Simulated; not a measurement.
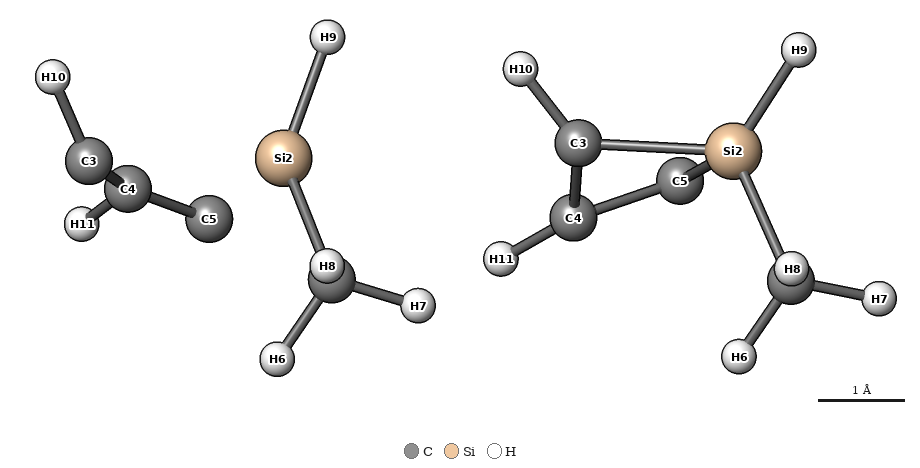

Two geometries of C4H6Si, drawn at one scale. One is the start of a relaxation, the other its converged end. The picture is a ball-and-stick view, seen from a free direction.

These are results of UKS B3LYP/STO-3G, not measurements. Set-up: collinear spin; force threshold 0.02 eV/Å; at most 50 steps.

### Which geometry has the lower energy?

The right one is the relaxed one. The run was meant to prepare an end point of a later path (hydrogen shift) calculation, from a guessed geometry; whether the relaxed structure still is that end point isn't judged here. After 11 accepted moves (12 points after the start) the energy has fallen by 178.1 kcal/mol. The largest force component goes from 10 to 0.017 eV/Å. The line search rejected the trial step at point 8 of the run, counted from 0. The largest move after the best rigid fit is that of an H atom, 0.66 Å. Largest moves by element: H 0.66 Å, C 0.53 Å, Si 0.15 Å. Among the contacts that change: C–H 1.494 → 2.287 Å, C–C 2.532 → 2.046 Å, C–Si 2.278 → 1.826 Å, C–Si 2.308 → 1.933 Å. New bonds form: C–Si (2.28 → 1.83 Å). Among the angles between lasting bonds that change: C–C–C 155.1° → 92.1°, C–C–H 75.4° → 132.7°, C–Si–H 130.6° → 111.4°.

Limits of the set-up: STO-3G is a minimal basis, so the numbers are rough.

Timing: the B3LYP/STO-3G relaxation behind this (11 atoms in its input) took 38 s on one thread of Intel Xeon Platinum 8488C (Sapphire Rapids). Command: `dft run input.yaml --threads 1 --pin off --max-ram 2048MiB --backend cpu --events-out ev --progress --plain --runs-dir out`. The host was shared, so the time is rough. The program was a development build.
